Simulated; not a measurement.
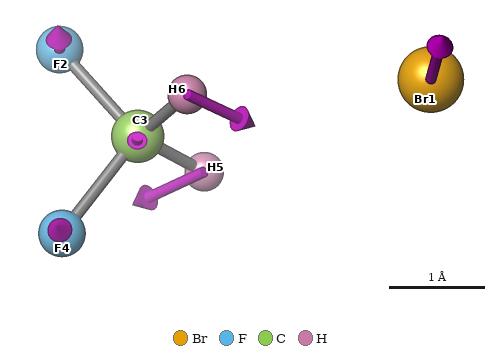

This is a relaxation of CH$_{2}$BrF$_{2}$ (charge −1) (coarse preliminary run). The starting structure is drawn; purple arrows show the displacements, 3 times their true length. The two geometries are superimposed by the best rigid fit.

A ball-and-stick model, seen at a tilt.

All numbers below come from RKS PBE-D4/def2-SVPD. (force threshold 0.03 eV/Å; at most 250 steps)

### What did the optimiser do to the structure, and how much energy did it gain?

The largest move after the best rigid fit is that of H5, 0.36 Å. Largest moves by element: H 0.36 Å, Br 0.33 Å, F 0.13 Å, C 0.08 Å. Near-neighbour distances that change, for instance: C3–F4 1.359 → 1.386 Å, C3–H6 1.096 → 1.115 Å, C3–H5 1.095 → 1.110 Å. Over 9 accepted moves (11 points after the start) the energy falls by 6.15 kJ/mol. Largest force component: 1.2 eV/Å at the start, 0.018 eV/Å at the end. The line search rejected the trial steps at points 6, 8 of the run, counted from 0.

Limits of the set-up: the start holds two separate molecules, 2.6 Å apart at their closest, whose relative position is a soft coordinate.

Time and hardware: the run behind this (6 atoms in its input) needed 5.5 s on 4 threads of AMD EPYC 9R45. Launch command: `dft run in.yaml --threads 4 --pin off --events-out ev --progress --plain --max-ram 9574MiB`. The host was shared with other jobs. The program was a development build.
